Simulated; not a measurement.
# Bands of 1T-SbTeI monolayer along high-symmetry lines

1T-SbTeI monolayer; a = 4.241 Å in the plane. The plot shows bands calculated with the PBE functional (a plane-wave cutoff of 420 eV and 12 × 12 × 1 k-points). Zero is the top of the valence band.

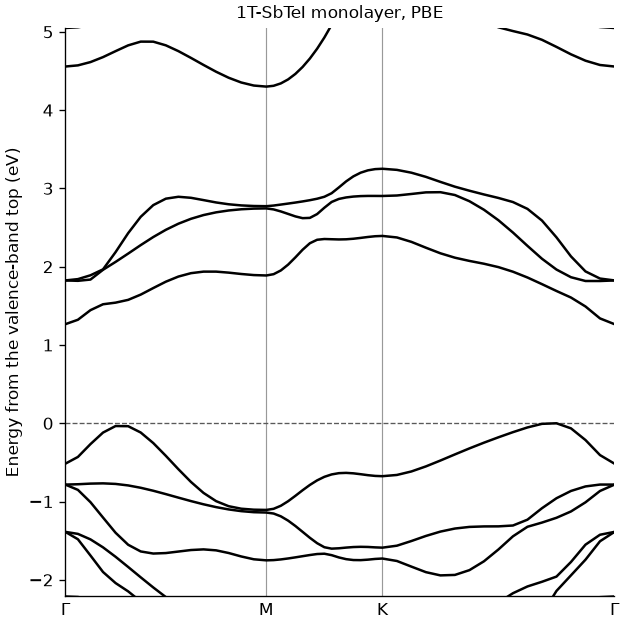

On the lines shown, the highest filled state is between Γ and K (about 25 % of the way from Γ), the lowest empty one at Γ. The gap between them is 1.27 eV and indirect; the smallest vertical gap is 1.58 eV, between Γ and M (about 25 % of the way from Γ). Gaps from PBE tend to fall short of measured ones, often by a third or more. Spin–orbit coupling is left out.

Measured cost: 25 s on 2 threads of Arm Neoverse V1, shared host (SCF, bands and DOS, PBE-D3(BJ), SbTeI, 3 atoms, k-mesh 12×12×1, cutoff 420 eV).
